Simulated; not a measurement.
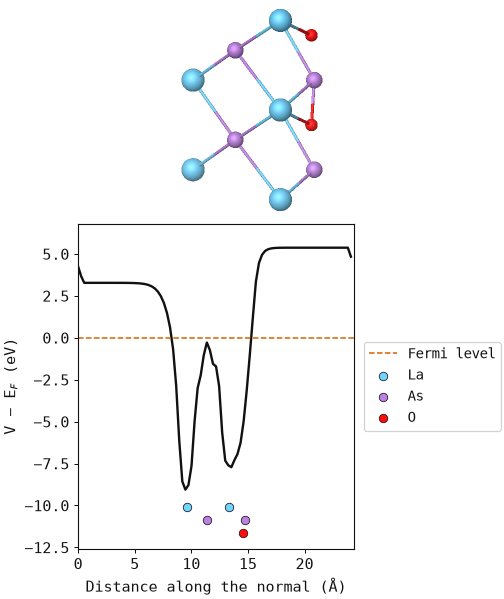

Plane-averaged electrostatic potential energy of an electron across the slab; circles at the bottom mark the heights of the atoms. The structure is drawn too.

The input:

```
crystal:
  lattice:
    - [4.3798773225, 0.0, 0.0]
    - [-2.1899386613, 3.7930850268, 0.0]
    - [0.0, 0.0, 24.3642322881]
  atoms:
    - { symbol: La, position: [0.3333333333, 0.6666666667, 0.3488720637] }
    - { symbol: As, position: [0.6666666666, 0.3333333333, 0.4222615064] }
    - { symbol: La, position: [0.0, 0.0, 0.5007122547] }
    - { symbol: As, position: [0.3333333333, 0.6666666667, 0.5594880714] }
    - { symbol: O, position: [0.5833333333, 1.1666666667, 0.554625581] }
basis:
  ecutwfc: 420
kpoints:
  mp_grid: { grid: [9, 9, 1] }
hamiltonian:
  xc: pbe
scf:
  occupations: { method: gaussian, width: 0.1 }
output:
  forces: true
  stress: true
  eigenvalues: true
  write_density: true
  write_potential: true
  elf: true
  volumetric_format: npy
efield:
  axis: 3
  dipole_correction: true
  ramp_width: 0.04
```

Launched with:
```bash
dft run input.yaml --threads 2 --pin off --max-ram 4096MiB --backend cpu --events-out ev --progress --plain --runs-dir out
```

> What is the work function?

The work function is 5.38 eV at the right face and 3.28 eV at the left.

> How thick are slab and vacuum?

The outermost atoms are 5.1 Å apart, which leaves 19.2 Å of vacuum in a cell 24.4 Å high.

> Do the two faces differ, and what does that say about the slab's dipole?

The vacuum level is 2.10 eV higher at the right than at the left, so the slab carries a dipole along its normal; the ramp in the vacuum, at or near the edge of the plot, is the dipole correction that keeps each side flat.

The atoms aren't at rest in this cell (largest force 1.9 eV/Å), so the relaxed material can differ.

Time and hardware: the PBE single point behind this (5 atoms in its input) needed 18 s on 2 threads of Intel Xeon Platinum 8488C (Sapphire Rapids), with a peak memory of 0.75 GiB. The host was shared, and the program was a development build.
